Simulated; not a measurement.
# Ta2Mo: a trial structure relaxed, part 2 of 3

Where does Ta2Mo go from the start given, rutile type (P4_2/mnm, No. 136)?

DFT PBE, scalar-relativistic, plane waves, PAW.

**3. Rough relaxation on the coarse mesh**

Input file input.yaml:

```yaml
crystal:
  lattice:
    - [5.4142340217, 0.0, 0.0]
    - [0.0, 5.4142340217, 0.0]
    - [0.0, 0.0, 3.4873135547]
  atoms:
    - { symbol: Ta, position: [0.306, 0.306, 0.0] }
    - { symbol: Ta, position: [0.194, 0.806, 0.5] }
    - { symbol: Ta, position: [0.694, 0.694, 0.0] }
    - { symbol: Ta, position: [0.806, 0.194, 0.5] }
    - { symbol: Mo, position: [0.0, 0.0, 0.0] }
    - { symbol: Mo, position: [0.5, 0.5, 0.5] }
basis:
  ecutwfc: 420
kpoints:
  mp_grid: { grid: [4, 4, 6] }
hamiltonian:
  xc: pbe
scf:
  occupations: { method: gaussian, width: 0.1 }
  lower_state_search: "off"
output:
  forces: true
  stress: true
  eigenvalues: true
relax:
  adjacent_minimum: "off"
  f_tol: 0.04
  max_steps: 70
  cell: { stress_tol: 0.4 }
```

Started as:

```console
$ dft run input.yaml --threads 1 --pin off --max-ram 2560MiB --backend cpu --events-out ev --progress --plain --runs-dir out
```

The program printed:

```text
Warning: RAYON_NUM_THREADS=1 ignored (pool sized by the plan → 1); use --threads N
Engine: dft, aarch64-unknown-linux-gnu
Pseudopotentials: kind: paw
Pseudopotential: Ta, paw, valence charge 13, recommended cutoff 420 eV (normal), Ta.paw
Pseudopotential: Mo, paw, valence charge 14, recommended cutoff 420 eV (normal), Mo.paw
Functional definition: PBE
  parameter kappa = 0.804
  parameter beta = 0.06672455060314922
  exchange = pbe_x(kappa = kappa, mu = beta*pi^2/3)
  correlation = pbe_c(beta = beta)
Crystal: 6 atoms, lattice volume = 102.227 Å³
Basis set: ecut = 420 eV, 1967 PW (Γ), exchange–correlation on 80×80×48 points (8 copies of the dense FFT grid, shifted against one another)
Bands: 48, of which v1, the nominal top of the filled ones, is band 40 counted from 1 (39 counted from 0)
Symmetry: 16 space group operations
Space group: P42/mnm (ITA 136), of the structure as read, at distance tolerance 4.7e-5 Å
k-points: 24 of 96
Non-local potential: Ta, projectors of the file, l = 0: 3, l = 1: 2, l = 2: 2, l = 3: 1
Non-local potential: Mo, projectors of the file, l = 0: 3, l = 1: 2, l = 2: 2, l = 3: 1
PAW form: soft (Blöchl's): semilocal exchange-correlation on the pseudo side does not see the compensation charge
PAW one-centre angular grid: Ta, 590 points (default); XC on 64 Gauss nodes
PAW one-centre angular grid: Mo, 590 points (default); XC on 64 Gauss nodes
Initial density: superposition of atomic densities (neutral atoms: chi_scale 0, normalization atom), corrected by the library's trained network
Initial wavefunctions: pseudopotential atomic-orbital guess
Functional: x = pbe(κ = 0.804, μ = 0.2195149727645171), c = pbe(β = 0.06672455060314922)
SCF iter   1: F=—  HF=-49627.269083 eV  |F-HF|=—  |Δ(HF+E_count)|=         —  Δρ=1.00e-2  dr2=1.36e-1  ethr=1.77e-3  ⟨swp⟩=5.3  Hψ=4479  notcnv=0
preconditioner: auto → Kerker (q_TF=auto, 2.619 Å⁻¹)  [metal: Δε(μ)=0.018 eV  Ē_g=4.772 eV  σ=0.100 eV  W_gap=0.10  n_scr=38 (ndim 8)  ℏωp=20.8 eV  f_vac=0.000  D(μ)=4.27/eV (n_scr^D=38)]
SCF iter   2: F=—  HF=-49627.255176 eV  |F-HF|=—  |Δ(HF+E_count)|=   1.39e-2  Δρ=5.12e-3  dr2=2.48e-2  ethr=1.70e-4  ⟨swp⟩=2.0  Hψ=1521  notcnv=0
SCF iter   3: F=—  HF=-49627.249083 eV  |F-HF|=—  |Δ(HF+E_count)|=   6.09e-3  Δρ=1.98e-3  dr2=6.07e-3  ethr=3.10e-5  ⟨swp⟩=2.2  Hψ=1452  notcnv=0
SCF iter   4: F=—  HF=-49627.247684 eV  |F-HF|=—  |Δ(HF+E_count)|=   1.40e-3  Δρ=4.34e-4  dr2=2.06e-4  ethr=7.59e-6  ⟨swp⟩=2.0  Hψ=1472  notcnv=0
SCF iter   5: F=—  HF=-49627.247664 eV  |F-HF|=—  |Δ(HF+E_count)|=   2.03e-5  Δρ=9.75e-5  dr2=1.22e-5  ethr=2.57e-7  ⟨swp⟩=2.0  Hψ=1430  notcnv=0
SCF iter   6: F=—  HF=-49627.247711 eV  |F-HF|=—  |Δ(HF+E_count)|=   4.76e-5  Δρ=2.37e-5  dr2=8.28e-7  ethr=1.53e-8  ⟨swp⟩=2.0  Hψ=1482  notcnv=0
SCF iter   7: F=-49627.247711 eV  HF=-49627.247711 eV  |F-HF|=4.07e-9  |Δ(HF+E_count)|=   1.03e-7  Δρ=3.95e-6  dr2=1.83e-8  ethr=1.25e-10  ⟨swp⟩=10.6  Hψ=4806  notcnv=0
SCF 1 converged in 7 iterations: F = -49627.247711 eV  dr2 = 1.83e-8
relax step   1: F+E_penalty+E_count = -49627.24771108 eV  Δ(F+E_penalty+E_count) = +0.000e0 eV  max|allowed force component| = 1.733e0 eV/Å  Δτ_max = 0.0000 Å  P = +62.876 GPa  Ω = 102.227 Å³  (7 SCF iters, dr2 threshold 1.00e-7 eV, accepted)
Crystal: 6 atoms, lattice volume = 115.735 Å³
Basis set: ecut = 420 eV, 2273 PW (Γ), exchange–correlation on 80×80×48 points (8 copies of the dense FFT grid, shifted against one another)
Initial density: handed on by an earlier stage of this run
Initial wavefunctions: those handed on with the density
iter 1 solved again at ethr=2.93e-4 eV; its pass at ethr=3.10e-3 eV (dr2=2.34e-1 eV) is discarded
SCF iter   1: F=—  HF=-49631.123728 eV  |F-HF|=—  |Δ(HF+E_count)|=         —  Δρ=1.01e-2  dr2=2.33e-1  ethr=2.93e-4  ⟨swp⟩=1.0  Hψ=6250  notcnv=0
preconditioner: auto → Kerker (q_TF=auto, 2.565 Å⁻¹)  [metal: Δε(μ)=0.090 eV  Ē_g=4.154 eV  σ=0.100 eV  W_gap=0.48  n_scr=38 (ndim 8)  ℏωp=19.5 eV  f_vac=0.000  D(μ)=4.98/eV (n_scr^D=38)]
SCF iter   2: F=—  HF=-49631.093123 eV  |F-HF|=—  |Δ(HF+E_count)|=   3.06e-2  Δρ=5.41e-3  dr2=6.04e-2  ethr=2.92e-4  ⟨swp⟩=2.0  Hψ=1383  notcnv=0
SCF iter   3: F=—  HF=-49631.078211 eV  |F-HF|=—  |Δ(HF+E_count)|=   1.49e-2  Δρ=2.66e-3  dr2=2.18e-2  ethr=7.55e-5  ⟨swp⟩=2.0  Hψ=1524  notcnv=0
SCF iter   4: F=—  HF=-49631.073595 eV  |F-HF|=—  |Δ(HF+E_count)|=   4.62e-3  Δρ=6.75e-4  dr2=7.55e-4  ethr=2.73e-5  ⟨swp⟩=2.0  Hψ=1518  notcnv=0
SCF iter   5: F=—  HF=-49631.073506 eV  |F-HF|=—  |Δ(HF+E_count)|=   8.91e-5  Δρ=1.74e-4  dr2=4.36e-5  ethr=9.44e-7  ⟨swp⟩=2.0  Hψ=1534  notcnv=0
SCF iter   6: F=—  HF=-49631.073492 eV  |F-HF|=—  |Δ(HF+E_count)|=   1.37e-5  Δρ=3.84e-5  dr2=2.27e-6  ethr=5.46e-8  ⟨swp⟩=2.0  Hψ=1567  notcnv=0
SCF iter   7: F=-49631.073492 eV  HF=-49631.073492 eV  |F-HF|=9.09e-10  |Δ(HF+E_count)|=   2.84e-7  Δρ=7.21e-6  dr2=5.48e-8  ethr=7.50e-10  ⟨swp⟩=7.3  Hψ=4507  notcnv=0
SCF 2 converged in 7 iterations: F = -49631.073492 eV  dr2 = 5.48e-8
relax step   2: F+E_penalty+E_count = -49631.07349181 eV  Δ(F+E_penalty+E_count) = -3.826e0 eV  max|allowed force component| = 4.642e-1 eV/Å  Δτ_max = 0.0305 Å  P = +25.831 GPa  Ω = 115.735 Å³  energy of the carried Pulay correction = -5.255e-3 eV  (7 SCF iters, dr2 threshold 6.00e-7 eV, accepted)
Crystal: 6 atoms, lattice volume = 127.007 Å³
Basis set: ecut = 420 eV, 2505 PW (Γ), exchange–correlation on 80×80×48 points (8 copies of the dense FFT grid, shifted against one another)
iter 1 solved again at ethr=7.14e-5 eV; its pass at ethr=3.10e-3 eV (dr2=5.71e-2 eV) is discarded
SCF iter   1: F=—  HF=-49632.265399 eV  |F-HF|=—  |Δ(HF+E_count)|=         —  Δρ=5.23e-3  dr2=5.58e-2  ethr=7.14e-5  ⟨swp⟩=1.8  Hψ=6220  notcnv=0
preconditioner: auto → Kerker (q_TF=auto, 2.526 Å⁻¹)  [metal: Δε(μ)=0.025 eV  Ē_g=3.759 eV  σ=0.100 eV  W_gap=0.14  n_scr=38 (ndim 8)  ℏωp=18.6 eV  f_vac=0.000  D(μ)=6.09/eV (n_scr^D=62)]
SCF iter   2: F=—  HF=-49632.260211 eV  |F-HF|=—  |Δ(HF+E_count)|=   5.19e-3  Δρ=3.01e-3  dr2=1.94e-2  ethr=6.98e-5  ⟨swp⟩=1.1  Hψ=1155  notcnv=0
SCF iter   3: F=—  HF=-49632.255316 eV  |F-HF|=—  |Δ(HF+E_count)|=   4.89e-3  Δρ=6.03e-4  dr2=1.23e-3  ethr=2.43e-5  ⟨swp⟩=2.0  Hψ=1492  notcnv=0
SCF iter   4: F=—  HF=-49632.254979 eV  |F-HF|=—  |Δ(HF+E_count)|=   3.38e-4  Δρ=2.07e-4  dr2=7.06e-5  ethr=1.53e-6  ⟨swp⟩=2.0  Hψ=1492  notcnv=0
SCF iter   5: F=—  HF=-49632.254870 eV  |F-HF|=—  |Δ(HF+E_count)|=   1.08e-4  Δρ=5.37e-5  dr2=4.23e-6  ethr=8.83e-8  ⟨swp⟩=2.0  Hψ=1533  notcnv=0
SCF iter   6: F=-49632.254870 eV  HF=-49632.254870 eV  |F-HF|=7.49e-8  |Δ(HF+E_count)|=   1.49e-7  Δρ=1.20e-5  dr2=2.78e-7  ethr=7.50e-10  ⟨swp⟩=7.4  Hψ=4489  notcnv=0
SCF 3 converged in 6 iterations: F = -49632.254870 eV  dr2 = 2.78e-7
relax step   3: F+E_penalty+E_count = -49632.25487030 eV  Δ(F+E_penalty+E_count) = -1.181e0 eV  max|allowed force component| = 5.753e-2 eV/Å  Δτ_max = 0.0038 Å  P = +7.458 GPa  Ω = 127.007 Å³  energy of the carried Pulay correction = -9.169e-3 eV  (6 SCF iters, dr2 threshold 6.00e-7 eV, accepted)
[... from here on, the SCF cycles and remarks between the steps are left out ...]
relax step   4: F+E_penalty+E_count = -49632.50959433 eV  Δ(F+E_penalty+E_count) = -2.547e-1 eV  max|allowed force component| = 1.015e-1 eV/Å  Δτ_max = 0.0345 Å  P = +1.330 GPa  Ω = 132.042 Å³  energy of the carried Pulay correction = -1.080e-2 eV  (6 SCF iters, dr2 threshold 6.00e-7 eV, accepted)
relax step   5: F+E_penalty+E_count = -49632.70361549 eV  Δ(F+E_penalty+E_count) = -1.940e-1 eV  max|allowed force component| = 1.610e-1 eV/Å  Δτ_max = 0.0497 Å  P = -1.017 GPa  Ω = 133.763 Å³  energy of the carried Pulay correction = -1.134e-2 eV  (6 SCF iters, dr2 threshold 6.00e-7 eV, accepted)
relax step   6: F+E_penalty+E_count = -49632.93366760 eV  Δ(F+E_penalty+E_count) = -2.301e-1 eV  max|allowed force component| = 2.884e-3 eV/Å  Δτ_max = 0.0586 Å  P = -2.004 GPa  Ω = 133.403 Å³  energy of the carried Pulay correction = -1.123e-2 eV  (7 SCF iters, dr2 threshold 6.00e-7 eV, accepted)
relax step   7: F+E_penalty+E_count = -49632.91955564 eV  Δ(F+E_penalty+E_count) = +1.411e-2 eV  max|allowed force component| = 5.556e-1 eV/Å  Δτ_max = 0.0598 Å  P = -1.557 GPa  Ω = 131.273 Å³  energy of the carried Pulay correction = -1.055e-2 eV  (6 SCF iters, dr2 threshold 6.00e-7 eV, rejected (line search))
relax step   8: F+E_penalty+E_count = -49632.93372147 eV  Δ(F+E_penalty+E_count) = -5.387e-5 eV  max|allowed force component| = 2.807e-1 eV/Å  Δτ_max = 0.0241 Å  P = +4.489 GPa  Ω = 127.266 Å³  energy of the carried Pulay correction = -9.254e-3 eV  (8 SCF iters, rejected (line search))
relax step   9: F+E_penalty+E_count = -49632.98481394 eV  Δ(F+E_penalty+E_count) = -5.115e-2 eV  max|allowed force component| = 8.820e-2 eV/Å  Δτ_max = 0.0128 Å  P = -0.325 GPa  Ω = 131.329 Å³  energy of the carried Pulay correction = -1.057e-2 eV  (8 SCF iters, accepted)
relax step  10: F+E_penalty+E_count = -49633.00944936 eV  Δ(F+E_penalty+E_count) = -2.464e-2 eV  max|allowed force component| = 1.240e-2 eV/Å  Δτ_max = 0.0015 Å  P = -0.018 GPa  Ω = 130.236 Å³  energy of the carried Pulay correction = -1.022e-2 eV  (6 SCF iters, dr2 threshold 6.00e-7 eV, accepted)
relax step  11: F+E_penalty+E_count = -49633.12242001 eV  Δ(F+E_penalty+E_count) = -1.130e-1 eV  max|allowed force component| = 9.053e-3 eV/Å  Δτ_max = 0.0000 Å  P = +1.040 GPa  Ω = 130.236 Å³  stress off target by 2.95e0 GPa  SCF on the basis re-selected at this cell (its energy is not comparable with the rows above)  (6 SCF iters)
relax step  12: F+E_penalty+E_count = -49633.14088330 eV  Δ(F+E_penalty+E_count) = -1.846e-2 eV  max|allowed force component| = 6.231e-3 eV/Å  Δτ_max = 0.0053 Å  P = +0.195 GPa  Ω = 130.620 Å³  energy of the carried Pulay correction = -1.116e-4 eV  (5 SCF iters, dr2 threshold 6.00e-7 eV, accepted)
relax step  13: F+E_penalty+E_count = -49633.14134493 eV  Δ(F+E_penalty+E_count) = -4.616e-4 eV  max|allowed force component| = 1.571e-4 eV/Å  Δτ_max = 0.0017 Å  P = -0.028 GPa  Ω = 130.762 Å³  energy of the carried Pulay correction = -1.527e-4 eV  (6 SCF iters, dr2 threshold 5.84e-7 eV, accepted)
Basis set: ecut = 420 eV, 2583 PW (Γ), exchange–correlation on 72×72×64 points (8 copies of the dense FFT grid, shifted against one another)
iter 1 solved again at ethr=1.69e-8 eV; its pass at ethr=3.10e-3 eV (dr2=1.35e-5 eV) is discarded
SCF iter   1: F=—  HF=-49633.141337 eV  |F-HF|=—  |Δ(HF+E_count)|=         —  Δρ=1.52e-4  dr2=7.63e-7  ethr=1.69e-8  ⟨swp⟩=4.9  Hψ=8162  notcnv=0
preconditioner: auto → Kerker (q_TF=auto, 2.514 Å⁻¹)  [metal: Δε(μ)=0.085 eV  Ē_g=3.651 eV  σ=0.100 eV  W_gap=0.43  n_scr=30 (ndim 8)  ℏωp=18.4 eV  f_vac=0.000  D(μ)=5.17/eV (n_scr^D=38)]
SCF iter   2: F=—  HF=-49633.141524 eV  |F-HF|=—  |Δ(HF+E_count)|=   1.87e-4  Δρ=7.71e-5  dr2=1.96e-7  ethr=9.54e-10  ⟨swp⟩=1.2  Hψ=1162  notcnv=0
iter 3 did not close the SCF: its close was put off for the readings that it lacked (scf_convergence_deferred on its scf_iter line)
SCF iter   3: F=-49633.141552 eV  HF=-49633.141552 eV  |F-HF|=7.57e-10  |Δ(HF+E_count)|=   2.78e-5  Δρ=9.04e-7  dr2=3.02e-10  ethr=2.45e-10  ⟨swp⟩=1.0  Hψ=1152  notcnv=0
iter 4 did not close the SCF: its close was put off for the readings that it lacked (scf_convergence_deferred on its scf_iter line)
SCF iter   4: F=-49633.141552 eV  HF=-49633.141552 eV  |F-HF|=0.00e0  |Δ(HF+E_count)|=  8.29e-10  Δρ=2.25e-7  dr2=2.79e-11  ethr=1.00e-12  ⟨swp⟩=2.5  Hψ=2187  notcnv=0
iter 5 did not close the SCF: its close was put off for the readings that it lacked (scf_convergence_deferred on its scf_iter line)
SCF iter   5: F=-49633.141552 eV  HF=-49633.141552 eV  |F-HF|=7.28e-12  |Δ(HF+E_count)|=  2.18e-11  Δρ=4.23e-8  dr2=2.38e-12  ethr=1.00e-12  ⟨swp⟩=1.0  Hψ=1152  notcnv=0
iter 6 did not close the SCF: its close was put off for the readings that it lacked (scf_convergence_deferred on its scf_iter line)
SCF iter   6: F=-49633.141552 eV  HF=-49633.141552 eV  |F-HF|=2.91e-11  |Δ(HF+E_count)|=  7.28e-12  Δρ=1.50e-8  dr2=5.08e-13  ethr=1.00e-12  ⟨swp⟩=1.0  Hψ=1152  notcnv=0
SCF iter   7: F=-49633.141552 eV  HF=-49633.141552 eV  |F-HF|=1.46e-11  |Δ(HF+E_count)|=  2.18e-11  Δρ=4.47e-9  dr2=4.25e-14  ethr=1.00e-12  ⟨swp⟩=1.9  Hψ=2615  notcnv=0
SCF 14 converged in 7 iterations: F = -49633.141552 eV  dr2 = 4.25e-14
relax step  14: F+E_penalty+E_count = -49633.14155163 eV  Δ(F+E_penalty+E_count) = -2.067e-4 eV  max|allowed force component| = 1.346e-4 eV/Å  Δτ_max = 0.0000 Å  P = -0.029 GPa  Ω = 130.762 Å³  stress off target by 3.80e-2 GPa  SCF on the basis re-selected at this cell (its energy is not comparable with the rows above)  (7 SCF iters)
basis re-selected at this cell: Δ(F+E_penalty+E_count) = -2.067e-4 eV, ΔP = -0.000 GPa vs the last step (what re-selecting the basis moved, of the pressure what is left beyond the Pulay correction that the steps carried, after the strain that the cell walked since its last selection, with what the two solves' SCF thresholds leave and, on support functions, any second-order correction that the steps lacked; it is no measure of the basis error at this ecutwfc). The dense FFT grid was sized anew with the basis: this SCF ran on 36×36×32 points, the steps before it on 40×40×30, so part of this shift can come from that change (see relax.cell in the input reference). This SCF's stress stands 3.80e-2 GPa from its target on what of the cell is left free (relax.cell.stress_tol is 4.00e-1 GPa) and its largest allowed force component is 1.35e-4 eV/Å (relax.f_tol is 4.00e-2 eV/Å): within both
SCF converged after 7 iterations
Free energy (F): -49633.141552 eV
Harris-Foulkes:  -49633.141552 eV  (|F-HF|=1.46e-11)
Internal energy: -49633.115700 eV  (E = F + TS)
E sigma→0 (E₀):  -49633.128626 eV
Entropy (-TS):   -0.025851 eV (-4.309 meV/atom)
Fermi energy:    15.046536 eV
--- Per-component energies (eV) ---
  E_band       = -914.760536
  E_kinetic    = 2342.900508
  E_local      = -5576.507751  (includes V_loc(G=0)·N_el)
  E_nonlocal   = 352.657859
  E_hartree    = 1986.971584
  E_xc         = -1234.267366
  E_vxc        = -1265.536362  (∫ρ·V_xc dr)
  E_paw        = -39990.955755  (= ΣΔE_a)
  E_vpaw       = -742.218680  (= ΣTr[D̂ρ^β])
  E_aug_tail   = 0.000716  (compensation charges beyond the density's cutoff)
  E_ewald      = -7513.915496
  E_smearing   = -0.025851  (= −TS)
  E_closure    = -0.000000  (closes the sum)
  Σ components = -49633.141552   (vs F -49633.141552, Δ=0.00e0)
--- Forces (eV/Å), atoms counted from 1 ---
  atom   1  Ta    -0.00013459    -0.00013459     0.00000000
  atom   2  Ta     0.00013459    -0.00013459     0.00000000
  atom   3  Ta     0.00013459     0.00013459     0.00000000
  atom   4  Ta    -0.00013459     0.00013459     0.00000000
  atom   5  Mo    -0.00000000     0.00000000     0.00000000
  atom   6  Mo     0.00000000     0.00000000     0.00000000
  max |Σ_I F_I| component: 1.73e-17 eV/Å
--- Stress (GPa, compression-positive) ---
       -0.024120       0.000000       0.000000
        0.000000      -0.024120       0.000000
        0.000000       0.000000      -0.037956
  P = ⅓ Tr σ = -0.0287 GPa (-0.287 kbar)
--- Band table (eV; the first three rows and the last of 24) ---
  k-point 0: bands = ["-53.2940", "-53.2817", "-53.2318", "-53.2318", "-45.2112", "-45.1994", "-20.4771", "-20.3775", "-20.3775", "-20.2207", "-20.1018", "-20.0538", "-19.8840", "-19.8800", "-19.8800", "-19.8016", "-19.7074", "-19.7074", "-19.3498", "-19.3498", "-18.9198", "-18.7294", "-18.5579", "-18.5579", "8.0947", "10.6837", "11.7779", "11.9994", "11.9994", "12.0495", "12.0831", "12.0831", "12.2071", "13.1558", "13.2879", "13.4950", "13.9340", "14.0870", "14.2517", "14.2517", "15.6582", "16.3741", "16.4474", "16.4474", "16.8046", "16.8046", "16.9723", "17.2399"]
  k-point 1: bands = ["-53.2929", "-53.2823", "-53.2317", "-53.2317", "-45.2112", "-45.2009", "-20.4524", "-20.3680", "-20.3680", "-20.2649", "-20.0600", "-19.9626", "-19.8947", "-19.8947", "-19.8784", "-19.8239", "-19.8239", "-19.8070", "-19.2165", "-19.2165", "-18.9789", "-18.7925", "-18.5636", "-18.5636", "8.3914", "10.6623", "11.5248", "11.5248", "11.7854", "12.1303", "12.2406", "12.4736", "12.7551", "12.7607", "12.7607", "13.4114", "13.7999", "13.7999", "14.3525", "14.6630", "15.8407", "16.3469", "16.3469", "16.4237", "16.4526", "17.1141", "17.1141", "17.7936"]
  k-point 2: bands = ["-53.2903", "-53.2842", "-53.2317", "-53.2317", "-45.2106", "-45.2047", "-20.4035", "-20.3458", "-20.3458", "-20.3176", "-20.0019", "-20.0019", "-19.9357", "-19.8890", "-19.8890", "-19.8632", "-19.8220", "-19.8154", "-19.1031", "-19.0396", "-19.0396", "-18.9535", "-18.5788", "-18.5788", "9.1986", "10.5507", "11.3764", "11.3764", "11.5916", "12.0031", "12.2460", "12.2594", "12.3563", "12.6177", "12.6177", "12.6761", "14.0061", "14.0061", "14.9369", "15.2655", "15.7242", "15.7908", "15.7908", "16.6265", "16.7448", "17.1860", "17.4696", "17.4696"]
  k-point 23: bands = ["-53.2866", "-53.2866", "-53.2321", "-53.2321", "-45.2084", "-45.2084", "-20.3670", "-20.3670", "-20.3312", "-20.3312", "-20.1157", "-20.1157", "-19.8623", "-19.8623", "-19.8228", "-19.8228", "-19.7800", "-19.7800", "-19.1196", "-19.1196", "-18.9707", "-18.9707", "-18.5908", "-18.5908", "10.7033", "10.7033", "11.2572", "11.2572", "11.6242", "11.6242", "11.7289", "11.7289", "12.6793", "12.6793", "13.3811", "13.3811", "13.7685", "13.7685", "14.4224", "14.4224", "15.5842", "15.5842", "16.2820", "16.2820", "16.5110", "16.5110", "17.2590", "17.2590"]
--- Relaxed structure (12 steps of the walk, 10 accepted, 2 SCFs on fresh bases) ---
  F+E_penalty+E_count = -49633.14155163 eV   max|allowed force component| = 1.346e-4 eV/Å   (the final SCF, on the basis selected at the relaxed cell)
  cell:  # Å, volume = 130.7624 Å³
    - [5.385416503359149, -2.0907098752989334e-33, 0.0]
    - [-2.0907098752989334e-33, 5.385416503359149, 0.0]
    - [0.0, 0.0, 4.508625863817531]
  atoms:
    - { symbol: Ta, position: [0.323933332268403, 0.323933332268403, 0.0] }
    - { symbol: Ta, position: [0.17606666773159696, 0.823933332268403, 0.5] }
    - { symbol: Ta, position: [0.676066667731597, 0.676066667731597, 0.0] }
    - { symbol: Ta, position: [0.823933332268403, 0.17606666773159696, 0.5] }
    - { symbol: Mo, position: [3.471005793450118e-19, -5.473509135825178e-19, 0.0] }
    - { symbol: Mo, position: [0.5, 0.5, 0.5] }
```

Wall time 1.9 min (1 thread of Arm Neoverse V1, shared host); peak memory 0.44 GiB.

Step by step:

```csv
step,energy from step 1 (eV/cell),largest force component (eV/Å),pressure (GPa),volume (Å³)
1,0.0000,1.7328,62.88,102.23
2,-3.8258,0.4642,25.83,115.74
3,-5.0072,0.0575,7.46,127.01
4,-5.2619,0.1015,1.33,132.04
5,-5.4559,0.1610,-1.02,133.76
6,-5.6860,0.0029,-2.00,133.40
7,-5.6718,0.5556,-1.56,131.27
8,-5.6860,0.2807,4.49,127.27
9,-5.7371,0.0882,-0.33,131.33
10,-5.7617,0.0124,-0.02,130.24
11,-5.8747,0.0091,1.04,130.24
12,-5.8932,0.0062,0.19,130.62
13,-5.8936,0.0002,-0.03,130.76
14,-5.8938,0.0001,-0.03,130.76
```

Step 1 is the start. Steps 11, 14 each repeat the geometry before them on a plane-wave basis chosen anew, so the energy can jump there without any move. Steps 7, 8 were tried and not accepted.

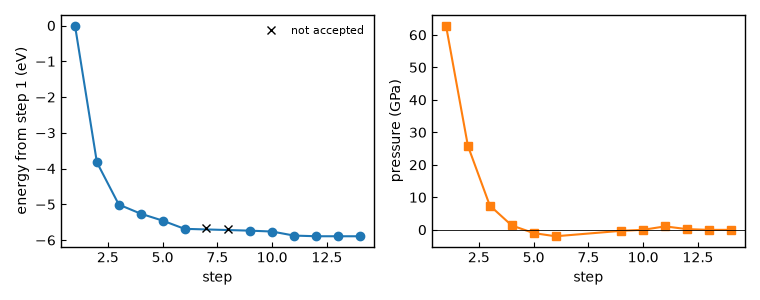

Energy and pressure along the relaxation.

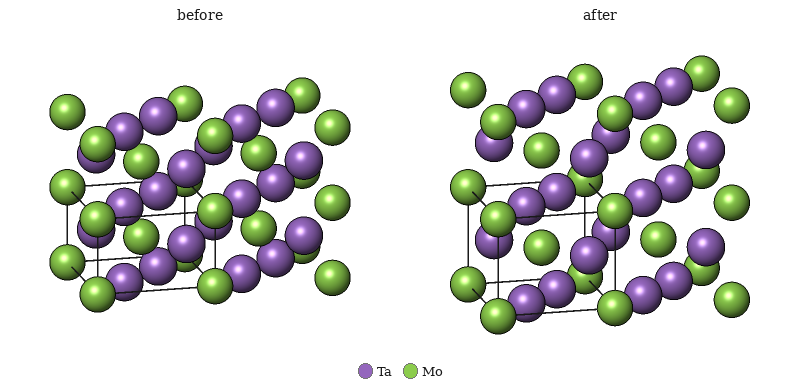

Before and after, at one scale.

|  | before | after | change |
| --- | --- | --- | --- |
| a (Å) | 5.414 | 5.385 | -0.5 % |
| b (Å) | 5.414 | 5.385 | -0.5 % |
| c (Å) | 3.487 | 4.509 | +29.3 % |
| volume (Å³/atom) | 17.04 | 21.79 | +27.9 % |
| shortest distance (Å) | 2.291 | 2.467 | +7.7 % |
| space group (0.01 Å) | P4_2/mnm | P4_2/mnm | same |

The run keeps the 16 symmetry operations of the start, so it could not have lowered the symmetry.

(Part 2 of 3 ends here.)
